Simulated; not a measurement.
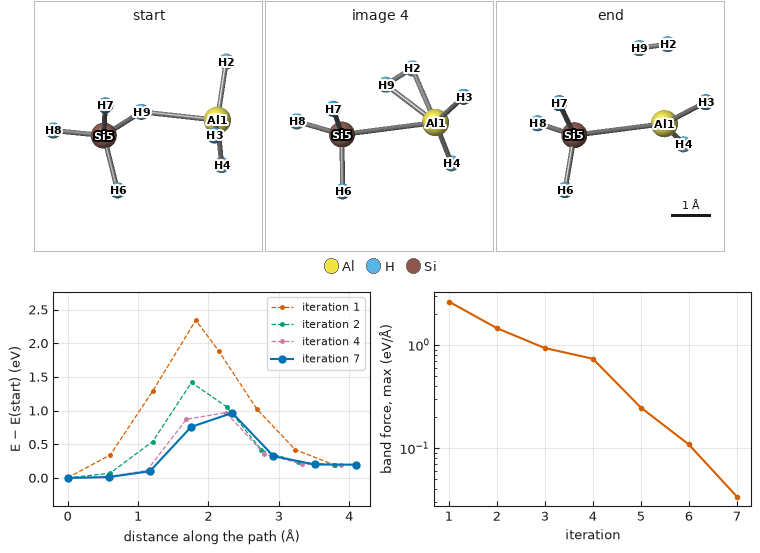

A nudged-elastic-band calculation for AlSiH7. Images are numbered from 0 (start) to 7 (end). The plot follows the band through its iterations. A ball-and-stick model, seen at a tilt.

Computed with RKS PBE0-D4/6-31G* in the program. Set-up: 6 movable images; no climbing image; force threshold 0.05 eV/Å; iteration limit 60; starting path through a guess of the saddle point.

**Did the band converge, and can the barrier be trusted?**

The run is converged, with reservations. The band converged in 7 iterations. The largest component of the band force went from 2.6 to 0.034 eV/Å. No image climbed, so unless symmetry puts the highest image on the saddle point, the true maximum along this path can be higher. The first iteration put the highest image at 2.34 eV. The highest point, image 4, lies 0.97 eV above the start and 0.77 eV above the end; the end is at +0.20 eV relative to the start.

Run time: the PBE0-D4/6-31G* path search behind this (9 atoms in its input) took 95 s of wall time on one thread of Arm Neoverse V1, with a peak memory of 0.11 GiB. The host was shared, and the program was a development build.
